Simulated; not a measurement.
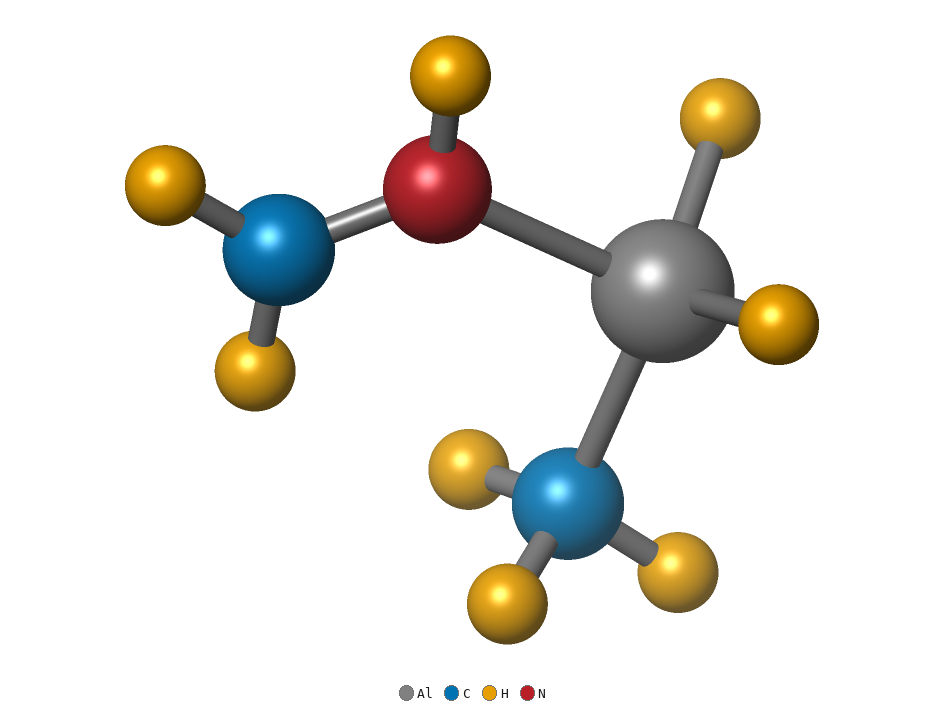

Ball-and-stick drawing of a structure.

The computed structure is the end point of a PBE0-D4/def2-TZVP optimisation.

What is the molecular formula?

Answer. C₂H₈AlN, 12 atoms: 2 carbon, 8 hydrogen, 1 aluminium and 1 nitrogen.

Which point group does it belong to?

Answer. Cs.

How many bonds of each kind are drawn?

Answer. 5 C–H, 2 Al–H, 1 C–Al, 1 Al–N, 1 N–H, 1 C–N. Sticks follow a distance rule.

The PBE0-D4/def2-TZVP run behind this (12 atoms in its input) needed 46 s on 4 threads of Arm Neoverse V2. The host was shared, so the time is rough. The program was a development build.
